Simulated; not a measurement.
# Ionisation energy of two layers of Y₂CF₂ MXene

Two layers of Y₂CF₂ MXene between vacuum on both sides (r²SCAN-D4, 18 × 18 k-points in the plane). The curve is the electrostatic potential energy of an electron, averaged over planes parallel to the surface; zero is the valence edge.

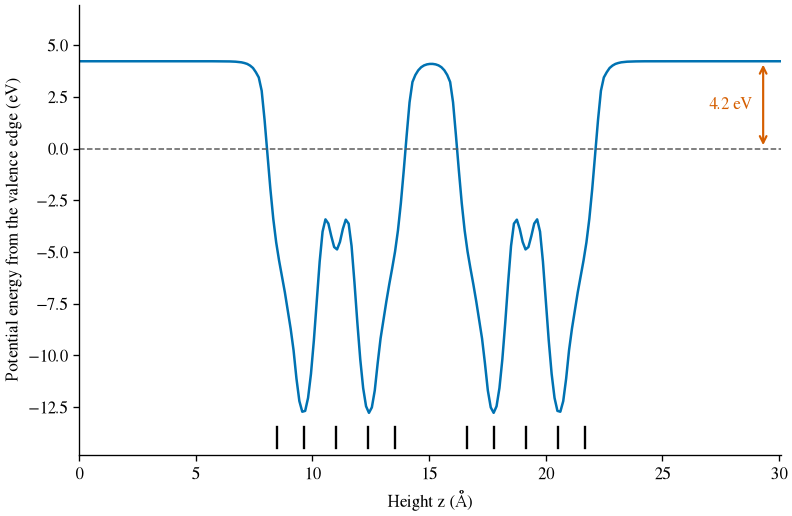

Away from the layers the potential is flat, and its height above the valence edge is the ionisation energy: 4.2 eV on both faces. The ticks at the foot mark the ten atomic layers, 13.2 Å from the first to the last. Near the atoms the curve depends on how their cores are smoothed; only its flat parts count here. Whether such a sheet can be made isn't tested here.

Values given without a source come from calculations.

Measured cost: 75 s on 4 threads of Arm Neoverse V2, shared host (SCF and DOS, r2SCAN-D4, Y2CF2, 10 atoms, k-mesh 18×18×1, cutoff 600 eV).
